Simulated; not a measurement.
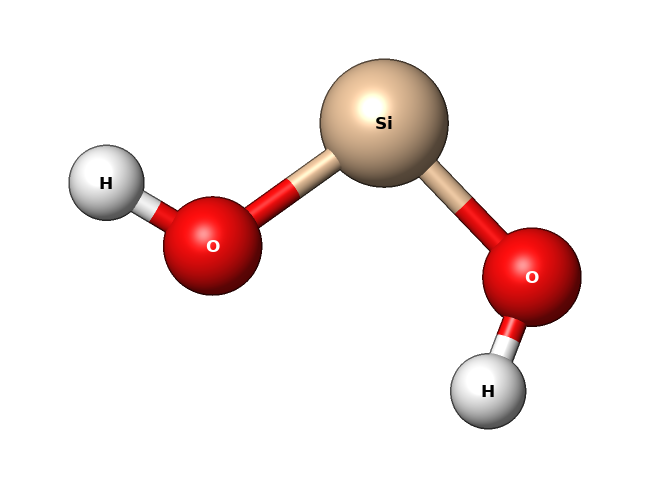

A ball-and-stick model of a molecule.

Computed geometry: PBE-D4/def2-SVP optimisation. No frequency run is at hand to confirm it as a minimum.

Which formula does it have?

Answer. H2O2Si, 5 atoms: 2 hydrogen, 2 oxygen and 1 silicon.

Name some functional groups or characteristic bonds that it holds.

Answer. Among them: Si–O bond.

Count the bonded pairs by element.

Answer. 2 O–Si, 2 O–H.

Which point group does it belong to?

Answer. Cs.

Run time: the run behind this (5 atoms in its input) took 4 s (wall time) on 2 threads (processor not recorded). The program was a development build.
